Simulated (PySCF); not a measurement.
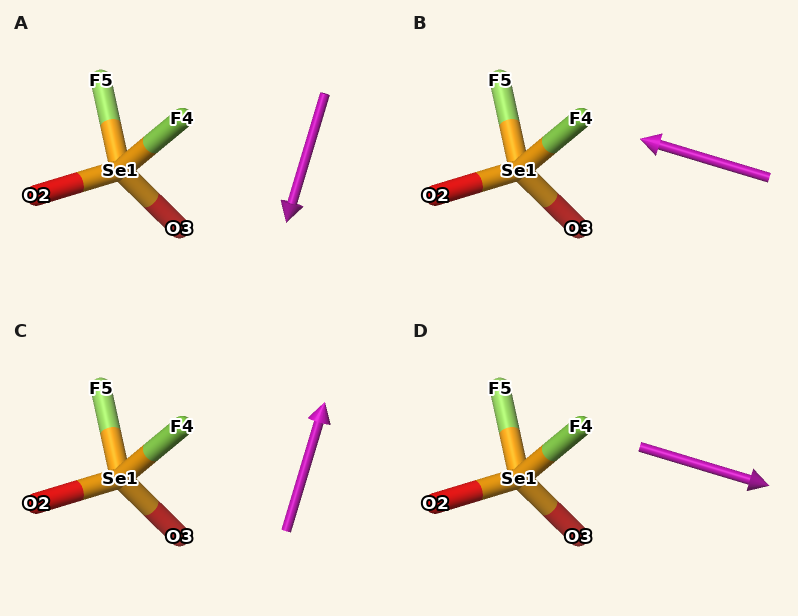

The same molecule four times, each with an arrow. The geometry was computed by an optimisation with PBE/def2-SVP. Level of theory: RKS-based PBE, Se def2-SVP, O def2-SVP, F def2-SVP; non-relativistic; density fitting (PySCF 2.14.0).

Which arrow points along the dipole moment, from the negative to the positive end?

Answer. C. The dipole moment is 0.26 D; it points from the side of O2, O3 to the side of F4, F5 (the outermost atoms at the two ends).

The PySCF run behind this (5 atoms in its input) took 18 s of wall time on 4 threads (processor not recorded).
